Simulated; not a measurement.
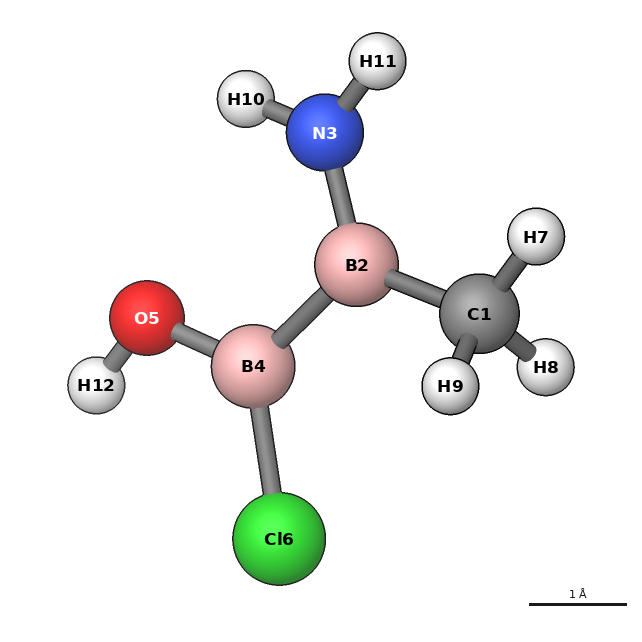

Orthographic view with a scale bar. The geometry was computed by an optimisation with PBE-D4/def2-SVP. No frequency run is at hand to confirm it as a minimum.

Write Cartesian coordinates in Å in the frame of the picture: x to the right, y up, z towards the viewer, origin at the mean of the atomic positions.

```xyz
12
CH6B2ClNO
C    1.43  -0.25   0.93
B    0.16   0.25   0.14
N   -0.17   1.62   0.08
B   -0.91  -0.80  -0.71
O   -2.00  -0.30  -1.35
Cl  -0.64  -2.58  -0.80
H    2.01   0.54   1.44
H    2.11  -0.81   0.25
H    1.13  -1.00   1.70
H   -0.98   1.96  -0.42
H    0.38   2.35   0.54
H   -2.53  -0.99  -1.80
```

The run behind this (12 atoms in its input) took 25 s (wall time) on 4 threads (processor not recorded). The program was a development build.
